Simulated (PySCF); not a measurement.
# Geometry relaxation of C7H10Si

- system: C7H10Si
- method: PBE0-D3(BJ)/def2-SVP geometry optimisation, gas phase (PySCF 2.14.0)

It belongs to a series of runs on one base structure; here: H replaced by SiH3.

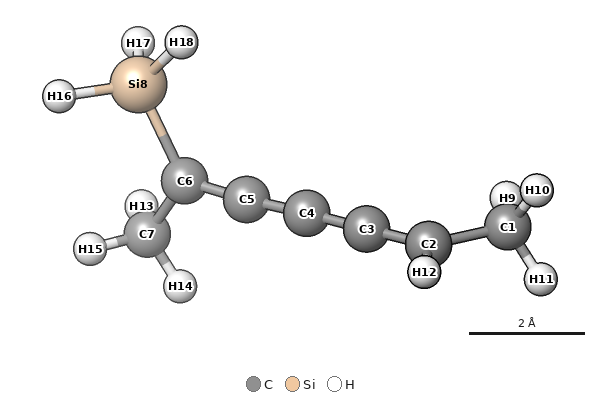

The structure as given in the input (ball-and-stick view, seen at a tilt; atoms are numbered from 1 in the order of the input).

Input file:
```
{"job": {"xc": "PBE0", "basis": "def2-SVP", "d3": "d3bj", "grid": 2, "kind": "geom"}, "charge": 0, "multiplicity": 1}
C      4.103214     0.379170    -0.931014
C      3.155004     0.460351     0.225356
C      1.869523     0.242489     0.139523
C      0.620596     0.033201     0.041640
C     -0.624703    -0.204563    -0.038353
C     -1.918954    -0.365533    -0.141528
C     -2.572973    -1.705121     0.049266
Si    -3.038755     1.104609    -0.536740
H      3.575089     0.144364    -1.851955
H      4.624818     1.329055    -1.053519
H      4.853657    -0.390914    -0.747285
H      3.592801     0.718504     1.182817
H     -3.168722    -1.958835    -0.827210
H     -1.835265    -2.488501     0.213379
H     -3.244840    -1.670925     0.907179
H     -4.036289     1.234980     0.531467
H     -3.737224     0.830707    -1.798261
H     -2.225735     2.313280    -0.641176
```

The first line tells a small driver script what to run in PySCF; the rest is the geometry in Å.

Run as:
```bash
OMP_NUM_THREADS=1 python <driver script> task.json out
```

Output:
```
step   0  E = -561.39824492  max force = 0.013116
step   1  E = -561.40124361  max force = 0.002992
step   2  E = -561.40129571  max force = 0.001400
step   3  E = -561.40131341  max force = 0.000872
step   4  E = -561.40132142  max force = 0.000514
step   5  E = -561.40132656  max force = 0.000275
optimisation converged
```

Trajectory as extended XYZ (Å, eV, eV/Å), 6 frames, from step=0 to step=5:
```
18
Properties=species:S:1:pos:R:3:forces:R:3 step=0 energy=-15276.42435
C     4.1032    0.3792   -0.9310   -0.3200   0.0123   0.3049
C     3.1550    0.4603    0.2254    0.5868  -0.0038  -0.4863
C     1.8695    0.2425    0.1395    0.2711   0.0866   0.1583
C     0.6206    0.0332    0.0416    0.0723  -0.0601   0.0291
C    -0.6247   -0.2046   -0.0384   -0.3981   0.2306  -0.1060
C    -1.9189   -0.3655   -0.1415   -0.6744  -0.1096  -0.0323
C    -2.5730   -1.7051    0.0493    0.1717   0.2601  -0.0400
Si   -3.0388    1.1046   -0.5367    0.5871  -0.5544   0.1646
H     3.5751    0.1444   -1.8520   -0.1286  -0.0838  -0.3525
H     4.6248    1.3291   -1.0535    0.2430   0.3195  -0.0915
H     4.8537   -0.3909   -0.7473    0.3206  -0.2561   0.0167
H     3.5928    0.7185    1.1828    0.0893   0.1152   0.5261
H    -3.1687   -1.9588   -0.8272   -0.2788  -0.1779  -0.3128
H    -1.8353   -2.4885    0.2134    0.2102  -0.2867   0.0575
H    -3.2448   -1.6709    0.9072   -0.3064  -0.0620   0.3159
H    -4.0363    1.2350    0.5315   -0.4062   0.0910   0.3775
H    -3.7372    0.8307   -1.7983   -0.2967  -0.0498  -0.4669
H    -2.2257    2.3133   -0.6412    0.2570   0.5287  -0.0623
18
Properties=species:S:1:pos:R:3:forces:R:3 step=1 energy=-15276.50595
C     4.0220    0.2619   -1.1365    0.0767  -0.0054  -0.0901
C     3.0680    0.3384    0.0110   -0.0122   0.0418   0.1538
C     1.7695    0.1244   -0.0617    0.0089  -0.0538  -0.0265
C     0.5095   -0.0992   -0.1500   -0.0002   0.0923  -0.0050
C    -0.7552   -0.2977   -0.2354   -0.0522  -0.1157   0.0200
C    -2.0569   -0.5019   -0.3247    0.0751   0.1177  -0.0168
C    -2.6997   -1.8503   -0.1385   -0.0563  -0.0613   0.0118
Si   -3.1442    0.9863   -0.7088   -0.0891   0.0107  -0.0168
H     3.5055    0.0196   -2.0757    0.0138   0.0031   0.0189
H     4.5538    1.2202   -1.2677   -0.0164  -0.0291   0.0047
H     4.7922   -0.5076   -0.9540   -0.0233   0.0270  -0.0022
H     3.4853    0.5959    0.9973   -0.0214  -0.0174  -0.0657
H    -3.2999   -2.1238   -1.0235    0.0232   0.0080   0.0248
H    -1.9530   -2.6390    0.0326   -0.0061   0.0208  -0.0016
H    -3.3915   -1.8342    0.7217    0.0205  -0.0035  -0.0281
H    -4.1729    1.1507    0.3691    0.0223  -0.0011  -0.0117
H    -3.8818    0.7492   -1.9924    0.0150   0.0042   0.0203
H    -2.3314    2.2311   -0.8219    0.0217  -0.0383   0.0104
18
Properties=species:S:1:pos:R:3:forces:R:3 step=2 energy=-15276.50737
C     4.0228    0.2633   -1.1373    0.0151  -0.0010  -0.0136
C     3.0660    0.3394    0.0115   -0.0136   0.0121   0.0187
C     1.7679    0.1217   -0.0642    0.0064  -0.0406  -0.0150
C     0.5074   -0.1009   -0.1520   -0.0078   0.0720  -0.0022
C    -0.7574   -0.3028   -0.2357    0.0077  -0.0580   0.0111
C    -2.0593   -0.5015   -0.3251    0.0224   0.0363  -0.0061
C    -2.7014   -1.8516   -0.1379   -0.0212  -0.0196   0.0034
Si   -3.1456    0.9873   -0.7087   -0.0268   0.0028  -0.0033
H     3.5091    0.0171   -2.0762   -0.0029  -0.0013   0.0041
H     4.5511    1.2222   -1.2696   -0.0044   0.0010   0.0023
H     4.7948   -0.5022   -0.9517   -0.0021   0.0016   0.0040
H     3.4810    0.5984    0.9960    0.0023  -0.0029  -0.0068
H    -3.2990   -2.1269   -1.0228    0.0048  -0.0001  -0.0018
H    -1.9527   -2.6373    0.0343    0.0012   0.0023   0.0017
H    -3.3935   -1.8367    0.7208    0.0008   0.0011  -0.0020
H    -4.1695    1.1578    0.3710    0.0044  -0.0004  -0.0003
H    -3.8836    0.7552   -1.9914    0.0016  -0.0005   0.0038
H    -2.3187    2.2216   -0.8200    0.0121  -0.0050   0.0022
18
Properties=species:S:1:pos:R:3:forces:R:3 step=3 energy=-15276.50785
C     4.0245    0.2677   -1.1381   -0.0142  -0.0013   0.0142
C     3.0642    0.3416    0.0089   -0.0017   0.0011  -0.0233
C     1.7670    0.1190   -0.0687    0.0049  -0.0214  -0.0080
C     0.5064   -0.1031   -0.1549   -0.0085   0.0449   0.0010
C    -0.7576   -0.3116   -0.2357    0.0110  -0.0416   0.0049
C    -2.0600   -0.5067   -0.3245   -0.0204  -0.0049  -0.0017
C    -2.7095   -1.8545   -0.1369    0.0191   0.0110  -0.0011
Si   -3.1406    0.9867   -0.7075    0.0144   0.0059   0.0040
H     3.5138    0.0160   -2.0769   -0.0028  -0.0023  -0.0042
H     4.5471    1.2293   -1.2711    0.0011   0.0073  -0.0015
H     4.7999   -0.4928   -0.9479    0.0053  -0.0040   0.0017
H     3.4769    0.6032    0.9929    0.0061   0.0016   0.0167
H    -3.3050   -2.1284   -1.0234   -0.0002  -0.0009  -0.0074
H    -1.9642   -2.6425    0.0384    0.0015  -0.0052   0.0031
H    -3.4036   -1.8356    0.7197   -0.0045   0.0034   0.0040
H    -4.1596    1.1652    0.3748   -0.0041   0.0008   0.0032
H    -3.8813    0.7594   -1.9887   -0.0048  -0.0014  -0.0030
H    -2.2994    2.2111   -0.8193   -0.0024   0.0070  -0.0026
18
Properties=species:S:1:pos:R:3:forces:R:3 step=4 energy=-15276.50807
C     4.0238    0.2691   -1.1386   -0.0122   0.0000   0.0184
C     3.0629    0.3420    0.0079    0.0036  -0.0032  -0.0264
C     1.7663    0.1168   -0.0714    0.0009  -0.0055   0.0038
C     0.5054   -0.1035   -0.1564   -0.0064   0.0201   0.0026
C    -0.7578   -0.3174   -0.2356    0.0183  -0.0050  -0.0030
C    -2.0606   -0.5087   -0.3245   -0.0245  -0.0200   0.0018
C    -2.7110   -1.8561   -0.1366    0.0102   0.0153  -0.0037
Si   -3.1380    0.9879   -0.7065    0.0252  -0.0017   0.0071
H     3.5142    0.0137   -2.0770   -0.0002  -0.0014  -0.0033
H     4.5427    1.2326   -1.2731    0.0026   0.0041  -0.0036
H     4.8018   -0.4883   -0.9462    0.0053  -0.0019  -0.0013
H     3.4747    0.6044    0.9923    0.0014  -0.0004   0.0105
H    -3.3035   -2.1307   -1.0249   -0.0029  -0.0038  -0.0041
H    -1.9665   -2.6442    0.0423   -0.0002  -0.0019   0.0025
H    -3.4076   -1.8351    0.7179   -0.0065  -0.0004   0.0022
H    -4.1537    1.1707    0.3781   -0.0035   0.0009   0.0025
H    -3.8823    0.7623   -1.9859   -0.0040  -0.0011  -0.0028
H    -2.2914    2.2087   -0.8206   -0.0070   0.0056  -0.0032
18
Properties=species:S:1:pos:R:3:forces:R:3 step=5 energy=-15276.50821
C     4.0259    0.2714   -1.1393   -0.0141  -0.0020   0.0074
C     3.0620    0.3424    0.0046    0.0122  -0.0010  -0.0038
C     1.7657    0.1158   -0.0747    0.0011   0.0058  -0.0044
C     0.5044   -0.1030   -0.1579   -0.0019  -0.0024   0.0028
C    -0.7578   -0.3229   -0.2352    0.0032   0.0034  -0.0048
C    -2.0610   -0.5126   -0.3238   -0.0117  -0.0104   0.0027
C    -2.7157   -1.8577   -0.1361    0.0085   0.0099  -0.0029
Si   -3.1338    0.9877   -0.7045    0.0134  -0.0022   0.0048
H     3.5194    0.0127   -2.0787    0.0011  -0.0008  -0.0023
H     4.5413    1.2368   -1.2742    0.0002   0.0007  -0.0018
H     4.8065   -0.4827   -0.9442    0.0013   0.0005  -0.0005
H     3.4721    0.6050    0.9900   -0.0007  -0.0014   0.0043
H    -3.3052   -2.1324   -1.0266   -0.0005  -0.0020  -0.0001
H    -1.9742   -2.6476    0.0474   -0.0010  -0.0003   0.0020
H    -3.4161   -1.8332    0.7154   -0.0032  -0.0007  -0.0015
H    -4.1463    1.1749    0.3827   -0.0010   0.0010   0.0010
H    -3.8831    0.7629   -1.9813   -0.0018  -0.0002  -0.0009
H    -2.2847    2.2064   -0.8227   -0.0050   0.0022  -0.0021
```

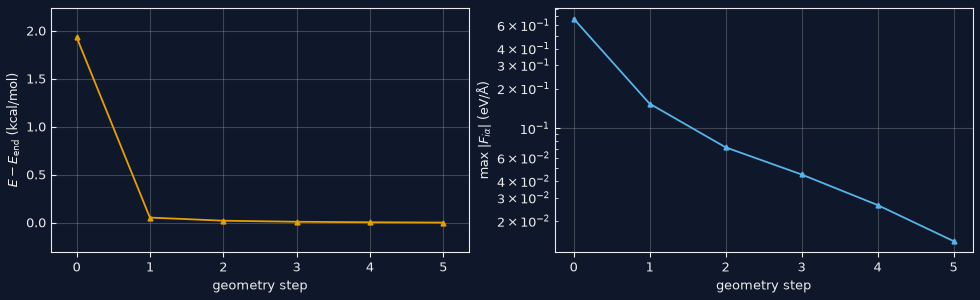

Progress of the relaxation, step by step (steps are counted from 0).

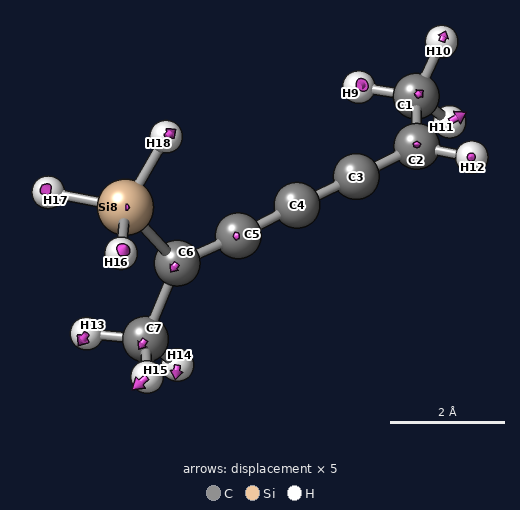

The starting structure with the displacements as pink arrows, magnified 5 times (ball-and-stick view, seen at a tilt). The two geometries are laid on each other by the best rigid fit. After 5 geometry steps the energy has fallen by 1.93 kcal/mol. The largest force component goes from 0.67 to 0.014 eV/Å. The atom that moves furthest after the best rigid fit is H15 (0.076 Å). By element the largest moves are H 0.076 Å, C 0.046 Å, Si 0.018 Å. Distances before and after: Si8–H16 1.467 → 1.497 Å, Si8–H18 1.460 → 1.490 Å, C2–H12 1.084 → 1.099 Å, C3–C4 1.270 → 1.283 Å. Among the angles that change: C5–C6–Si8 120.5° → 117.5°, C4–C5–C6 176.2° → 178.4°, C3–C2–H12 119.7° → 117.5°. (Atoms are counted from 1 in the order of the input.)

Summary:

```csv
quantity,value
outcome,converged
total energy,−561.401327 hartree
dipole moment,0.86 D
point group,C1
hardware,"1 CPU thread, shared host"
wall time,76 s
peak memory,0.78 GiB
```

Hardware used: one thread of Arm Neoverse V1. The machine was shared with other jobs.
